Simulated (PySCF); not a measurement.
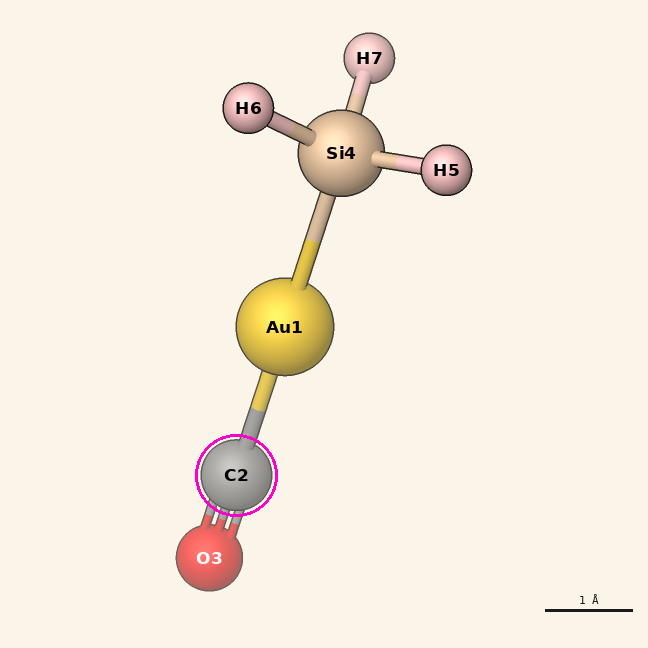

Orthographic view. Distant atoms are faded towards the background colour. The species is neutral and a spin singlet. The geometry was computed by an optimisation with PBE0-D3(BJ)/def2-SVP. No frequency run is at hand to confirm it as a minimum.

Question: Which atoms are bonded to the circled atom?

Answer: The circled atom is C2; it is bonded to Au1, O3.

Question: Of Si4 and H7, which is nearer the viewer?

Answer: Si4; the bond to H7 points away from the viewer, so it looks shorter than its 1.50 Å.

Question: What is the shortest path along bonds from the circled atom to H7?

Answer: C2–Au1–Si4–H7, 3 bonds; through space the two are 5.18 Å apart.

Question: Which atom is farthest from the viewer?

Answer: O3, 1.8 Å behind the mean position.

The PBE0-D3(BJ)/def2-SVP geometry optimisation behind this (7 atoms in its input) needed 33 s on one thread (processor not recorded).
